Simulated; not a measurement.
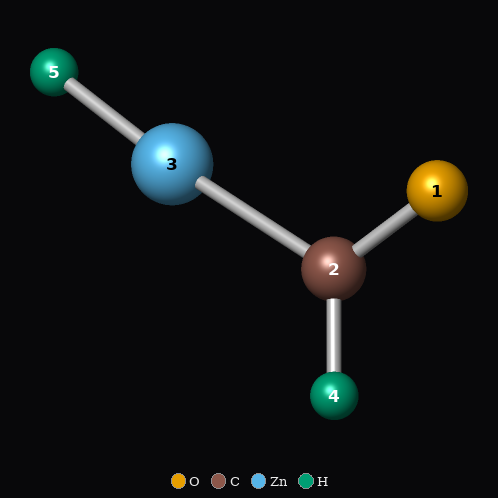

The computed structure is the end point of a PBE0-D4/def2-TZVP optimisation. No frequency run is at hand to confirm it as a minimum.

What are the angles O1–C2–Zn3, O1–C2–H4, Zn3–C2–H4, C2–Zn3–H5?

```
    angle  degrees
O1–C2–Zn3    118.0
 O1–C2–H4    117.8
Zn3–C2–H4    124.2
C2–Zn3–H5    175.8
```

The PBE0-D4/def2-TZVP relaxation behind this (5 atoms in its input) took 29 s (wall time) on 2 threads of Arm Neoverse V1. The host was shared, so the time is rough. The program was a development build.
